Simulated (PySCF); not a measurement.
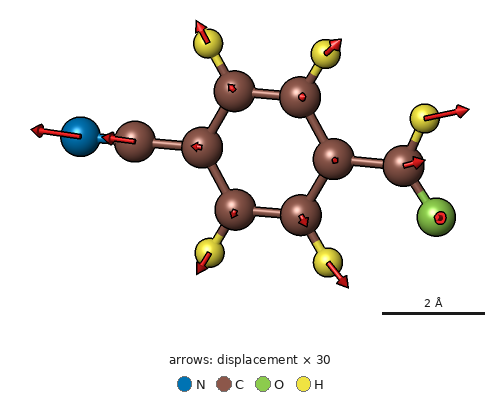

This is a relaxation of C8H5NO. The starting structure is drawn; red arrows show the displacements, 30 times their true length. The two geometries are superimposed by the best rigid fit.

The picture is a ball-and-stick view, seen from a free direction.

The start comes from GFN2-xTB.

Level of theory: PBE0-D3(BJ)/def2-SVP geometry optimisation, gas phase (PySCF). 

### What did the optimiser do to the structure, and how much energy did it gain?

The largest move after the best rigid fit is that of the N atom, 0.039 Å. By element the largest moves are N 0.039 Å, H 0.034 Å, C 0.025 Å, O 0.014 Å. Near-neighbour distances that change, for instance: C–C 1.415 → 1.432 Å, C–N 1.146 → 1.159 Å, C–H 1.080 → 1.092 Å, C–H 1.108 → 1.120 Å. Over 5 geometry steps the energy falls by 0.043 eV. Largest force component: 1.7 eV/Å at the start, 0.015 eV/Å at the end.

Timing: the PBE0-D3(BJ)/def2-SVP geometry optimisation behind this (15 atoms in its input) took 71 s on one thread (processor not recorded).
